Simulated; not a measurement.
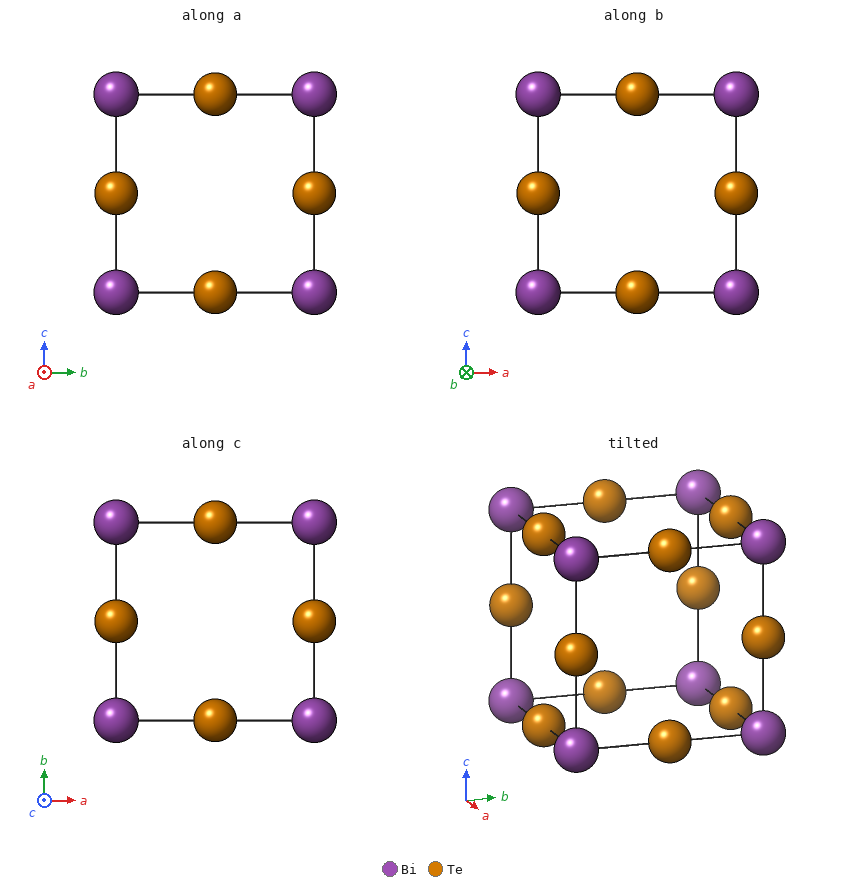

View along the a axis, along the b axis, along the c axis and slightly off an axis, drawn as a spheres-only model. Thin lines show the conventional unit cell, with boundary atoms drawn in all their periodic places.

Lattice parameters: a = 5.887 Å, b = 5.887 Å, c = 5.887 Å, α = 90.00°, β = 90.00°, γ = 90.00°.

Write down what is shown as a table of Wyckoff sites.

Space group Pm-3m (No. 221).
```csv
atom,site,x,y,z
Bi,1a,0.0000,0.0000,0.0000
Te,3d,0.5000,0.0000,0.0000
```

Provenance: a structure type filled with these elements by a generator (whether the compound takes this form wasn't checked). The cell was then strained or its atoms displaced on purpose. The program was used for an electronic-structure calculation on it.

Time and hardware: the PBE single point behind this (4 atoms in its input) took 3.7 s (wall time) on 2 threads of Arm Neoverse V2, with a peak memory of 0.49 GiB. The host was shared, so the time is rough. The program was a development build.
